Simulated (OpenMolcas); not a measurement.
# Run report: BH2O, single-point calculation (part 1 of 2)

System: BH2O, multiplicity 2.
Method: HF/ANO-RCC-MB, ROHF, DKH2 (OpenMolcas 26.06).

The geometry comes from this level: PBE0-D4/def2-TZVP.

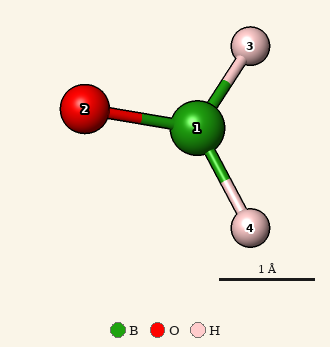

Fig. 1: The input geometry (ball-and-stick view, seen at a tilt; atoms are numbered from 1 in the order of the input).

**The input**
```
* BH2O Hartree-Fock
&GATEWAY
Coord=geom.xyz
Basis=ANO-RCC-MB
Group=NoSym
&SEWARD
&SCF
UHF
Spin=2
PrOrbitals=0
&RASSCF
FileOrb=$Project.UnaOrb
Spin=2
Nactel=1 0 0
Inactive=7
Ras2=1
OutOrbitals=Canonical
OrbListing=Nothing
```

**File geom.xyz**
```
4

B     -0.001100    -0.010300    -0.015100
O      1.025300    -0.340800     0.676900
H     -1.052600    -0.587700     0.151600
H      0.083900     0.878500    -0.833600
```

Run on 1 thread of Intel Xeon @ 2.50GHz (Skylake/Cascade Lake), 176 GiB of memory available, shared host.

Command:
```bash
export MOLCAS_MEM=1860
pymolcas step1.input > step1.log
```

**What the program printed**
```
--- Start Module: gateway ---

                                              &GATEWAY

                       available to each process: 1.9 GB of memory, 1 thread

++    Symmetry information:
      ---------------------

                    Character Table for C1

                             E
                    a        1  x, y, xy, Rz, z, xz, Ry, yz, Rx, I
--

++    Basis set information:
      ----------------------

      Basis set label: B.ANO-RCC...2S1P.

      Electronic valence basis set:
      ------------------
      Associated Effective Charge   5.000000 au
      Associated Actual Charge      5.000000 au
      Nuclear Model: Point charge

      Shell  nPrim  nBasis  Cartesian Spherical Contaminant
         s      14       2        X
         p       9       1        X

      Basis set label: O.ANO-RCC...2S1P.

      Electronic valence basis set:
      ------------------
      Associated Effective Charge   8.000000 au
      Associated Actual Charge      8.000000 au
      Nuclear Model: Point charge

      Shell  nPrim  nBasis  Cartesian Spherical Contaminant
         s      14       2        X
         p       9       1        X

      Basis set label: H.ANO-RCC...1S.

      Electronic valence basis set:
      ------------------
      Associated Effective Charge   1.000000 au
      Associated Actual Charge      1.000000 au
      Nuclear Model: Point charge

      Shell  nPrim  nBasis  Cartesian Spherical Contaminant
         s       8       1        X
--

++    Molecular structure info:
      -------------------------

                    ************************************************
                    **** Cartesian Coordinates / bohr, angstrom ****
                    ************************************************

     Center  Label                x              y              z                     x              y              z
        1      B1              -0.002079      -0.019464      -0.028535             -0.001100      -0.010300      -0.015100
        2      O2               1.937536      -0.644019       1.279156              1.025300      -0.340800       0.676900
        3      H3              -1.989126      -1.110592       0.286482             -1.052600      -0.587700       0.151600
        4      H4               0.158548       1.660124      -1.575276              0.083900       0.878500      -0.833600

                    ***************************************
                    *    InterNuclear Distances / bohr    *
                    ***************************************

               1 B1            2 O2            3 H3            4 H4
    1 B1       0.000000
    2 O2       2.421204        0.000000
    3 H3       2.288701        4.076980        0.000000
    4 H4       2.288936        4.076966        3.969322        0.000000

                    *******************************************
                    *    InterNuclear Distances / angstrom    *
                    *******************************************

               1 B1            2 O2            3 H3            4 H4
    1 B1       0.000000
    2 O2       1.281246        0.000000
    3 H3       1.211128        2.157445        0.000000
    4 H4       1.211253        2.157438        2.100475        0.000000

                    **************************************
                    *    Valence Bond Angles / degree    *
                    **************************************
                          Atom centers                 Phi
                      2 O2       1 B1       3 H3       119.88
                      2 O2       1 B1       4 H4       119.87
                      3 H3       1 B1       4 H4       120.25
--

            Nuclear Potential Energy             25.06618591 au

--- Stop Module: gateway /rc=_RC_ALL_IS_WELL_ ---

--- Start Module: seward ---

                                              &SEWARD

                       available to each process: 1.9 GB of memory, 1 thread

               SEWARD will generate:
                  Multipole Moment integrals up to order  2
                  Kinetic Energy integrals
                  Nuclear Attraction integrals (point charge)
                  One-Electron Hamiltonian integrals
                  Velocity integrals
                  Relativistic Douglas-Kroll-Hess integrals:
                    - Parametrization         : EXP
                    - DKH order of Hamiltonian: 2
                    - DKH order of Properties : 0
                         - multipole moment operators
                         - electric potential operators
                         - contact operators
                  Orbital angular momentum around (  1.0036  -0.3433   0.6495 )
                  Velocity quadrupole around (  1.0036  -0.3433   0.6495 )
                  Atomic mean-field integrals
                  Two-Electron Repulsion integrals

                   Integrals are discarded if absolute value <: 1.00E-14
                   Integral cutoff threshold is set to       <: 1.00E-16

            Nuclear Potential Energy             25.06618591 au

      Basis set specifications :
      Symmetry species         a
      Basis functions           12

--- Stop Module: seward /rc=_RC_ALL_IS_WELL_ ---
--- Module seward spent 1 second ---

--- Start Module: scf ---

                                                &SCF

                       available to each process: 1.9 GB of memory, 1 thread

++    Input section:
      --------------

      Header of the integral files:

      Cartesian coordinates in angstrom:
      -----------------------------------------------------
      No.  Label        X            Y            Z
      -----------------------------------------------------
       1   B1        -0.00110000  -0.01030000  -0.01510000
       2   O2         1.02530000  -0.34080000   0.67690000
       3   H3        -1.05260000  -0.58770000   0.15160000
       4   H4         0.08390000   0.87850000  -0.83360000
      -----------------------------------------------------
      Nuclear repulsion energy =   25.06618591
--

++    Orbital specifications:
      -----------------------

      Symmetry species               1
                                     a
      Frozen orbitals                0
      Occupied orbitals alpha        8
      Occupied orbitals beta         7
      Secondary orbitals alpha       4
      Secondary orbitals beta        5
      Deleted orbitals               0
      Total number of orbitals      12
      Number of basis functions     12
--

      Molecular charge                           0.000

++    Optimization specifications:
      ----------------------------

      SCF Algorithm: Conventional USCF
      D(i)-D(i-1) density differences are used
      Number of density matrices in core                 5
      Maximum number of NDDO SCF iterations            400
      Maximum number of HF SCF iterations              400
      Threshold for SCF energy change             1.00E-09
      Threshold for density matrix                1.00E-04
      Threshold for Fock matrix                   1.50E-04
      Threshold for linear dependence             1.00E-09
      Threshold at which DIIS is turned on        1.50E-01
      Maximum depth in the DIIS procedure                5
      Maximum depth in the BFGS Hessian update          30
      Threshold at which QNR/C2DIIS is turned on  7.50E-02
      Threshold for Norm(delta) (QNR/C2DIIS)      1.00E-03
      All orbitals punched on: UHFORB
--

      Input vectors read from INPORB
      Orbital file label: *Guess orbitals

++ Convergence information
                               UHF SCF        iterations: Energy and convergence statistics

Iter     Tot. SCF        One-elec.       Two-elec.     Energy      Max Dij or  Max Fij      DNorm      TNorm      AccCon     Time
         Energy          Energy          Energy        Change      Delta Norm                                                in Sec.
   1  -100.495681917  -186.776502864    61.214635038   0.00E+00    5.30E-01*   1.67E-01*    5.12E+00   2.82E+01   None         0.
   2  -100.604487738  -184.857130440    59.186456792  -1.09E-01*   2.73E-01*   1.16E-01*    1.36E+00   2.78E+01   EDIIS        0.
   3  -100.639805415  -186.166779956    60.460788632  -3.53E-02*   2.23E-01*   7.11E-02*    8.24E-01   2.81E+01   EDIIS        0.
   4  -100.651183798  -185.583976597    59.866606890  -1.14E-02*   8.08E-02*   3.03E-02*    3.42E-01   2.79E+01   EDIIS        0.
   5  -100.654910455  -185.800013944    60.078917580  -3.73E-03*   6.62E-02*   2.20E-02*    2.09E-01   2.80E+01   c2DIIS       0.
   6  -100.656105962  -185.714567620    59.992275748  -1.20E-03*   3.70E-02*   8.19E-03*    8.70E-02   2.80E+01   QNRc2DIIS    0.
   7  -100.656485286  -185.742483320    60.019812124  -3.79E-04*   5.74E-02*   6.17E-03*    5.43E-02   2.80E+01   QNRc2DIIS    0.
   8  -100.656702875  -185.731790891    60.008902107  -2.18E-04*   4.11E-03*   1.12E-03*    7.52E-02   2.80E+01   QNRc2DIIS    0.
   9  -100.656708779  -185.730895007    60.008000319  -5.90E-06*   4.53E-03*   5.21E-04*    6.86E-03   2.80E+01   QNRc2DIIS    0.
  10  -100.656711036  -185.729987998    60.007091052  -2.26E-06*   2.29E-04    7.67E-05     8.15E-03   2.80E+01   QNRc2DIIS    0.
  11  -100.656711056  -185.729917231    60.007020266  -1.96E-08*   5.90E-04    5.31E-05     3.77E-04   2.80E+01   QNRc2DIIS    0.
  12  -100.656711081  -185.729768912    60.006871922  -2.50E-08*   1.58E-04    1.37E-05     9.51E-04   2.80E+01   QNRc2DIIS    0.
  13  -100.656711083  -185.729771046    60.006874054  -1.75E-09*   9.93E-06    2.48E-06     2.55E-04   2.80E+01   QNRc2DIIS    0.
  14  -100.656711083  -185.729773034    60.006876042  -3.36E-11    5.05E-06    8.21E-07     2.11E-05   2.80E+01   QNRc2DIIS    0.

       Convergence after  14 Iterations
--

 *****************************************************************************************************************************
 *                                             SCF/KS-DFT Program, Final results                                             *
 *                                                       Final Results                                                       *
 *****************************************************************************************************************************

::    Total SCF energy                               -100.6567110826
      One-electron energy                            -185.7297730340
      Two-electron energy                              60.0068760422
      Nuclear repulsion energy                         25.0661859092
      Kinetic energy (interpolated)                   100.8796476498
      Virial theorem                                    0.9977900739
      Total spin, S(S+1)                                0.7679453257
      Total spin, S                                     0.5089327657
      Max non-diagonal density matrix element           0.0000024490
      Max non-diagonal Fock matrix element              0.0000006560

      No orbitals printed

++    Static properties:
      ------------------

      LoProp Charges per center

                   B1       O2       H3       H4
      Nuclear      5.0000   8.0000   1.0000   1.0000
      Electronic  -4.9790  -8.1140  -0.9535  -0.9535

      Total        0.0210  -0.1140   0.0465   0.0465
--

      No orbitals printed

++    Molecular charges:
      ------------------

      Mulliken charges per centre
      ---------------------------

                            B1                      O2                      H3                      H4
                     alpha        beta       alpha        beta       alpha        beta       alpha        beta
      Total        2.2407      2.5460      4.7000      3.6579      0.5296      0.3981      0.5296      0.3980
      Total              4.7867                  8.3580                  0.9277                  0.9277

      Charge            0.2133                 -0.3580                  0.0723                  0.0723

      Total electronic charge=   15.000000

      Total            charge=   -0.000000
--

++    Static properties:
      ------------------

      LoProp Charges per center

                   B1       O2       H3       H4
      Nuclear      5.0000   8.0000   1.0000   1.0000
      Electronic  -4.9790  -8.1140  -0.9535  -0.9535

      Total        0.0210  -0.1140   0.0465   0.0465
--

++    Natural Bond Order analysis
      ---------------------------
      Based on LoProp computed density
      -------------------------------------------------------------------------------------
      Atom A       Atom B       Bond Order
      -------------------------------------------------------------------------------------
      NBO located      0.985 non-bonded electrons on atom B1
      NBO located      0.999 non-bonded electrons on atom O2
      NBO located      1.015 non-bonded electrons on atom O2
      The remaining    5.587 electrons are to be considered as diffuse
--

++    Molecular orbitals:
      -------------------

      Title: Natural orbitals
```

The OpenMolcas run behind this (4 atoms in its input) took 4.5 s (wall time) on one thread of Intel Xeon Platinum 8259CL (Skylake/Cascade Lake). The machine was shared with other jobs, which can slow a run.
